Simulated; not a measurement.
# States across Zn/BeO/Zn

The density of states of Zn/BeO/Zn, layer by layer along the current (PBE). Dotted lines bound the barrier, the dashed one is the Fermi level; the scale's end colour stands for higher values too. The parts are Zn hcp (0001), BeO zinc blende (111) and Zn hcp (0001). To fit on one net, parts of the stack are strained in the plane by up to 1.5 %. The stack stands between vacuum, so its outermost layers are free surfaces.

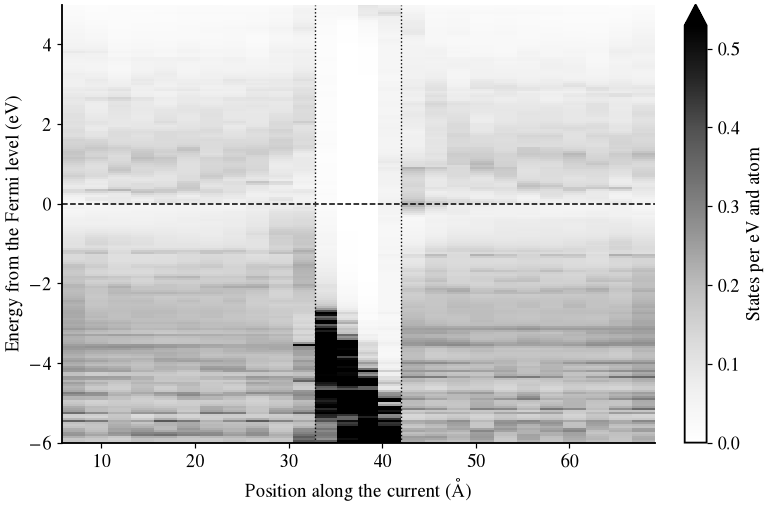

Within 0.15 eV of the Fermi level the layers inside the left electrode have 0.056 to 0.083 states per eV and atom and those inside the right one 0.057 to 0.13; the barrier's first layer has 0.018 (Be/O), its last one 0.057 (Be/O), and those between them about 0.0016. States of a metal reach a little way into an insulator beside it; here few of them are left in the middle.

Values given without a source come from calculations.

Cost of the run (SCF, transmission and DOS, PBE, Be2Zn11O2, 30 atoms, k-mesh 12×12×1, cutoff 420 eV): 2.6 min of wall time on 4 threads of Arm Neoverse V2, shared host.
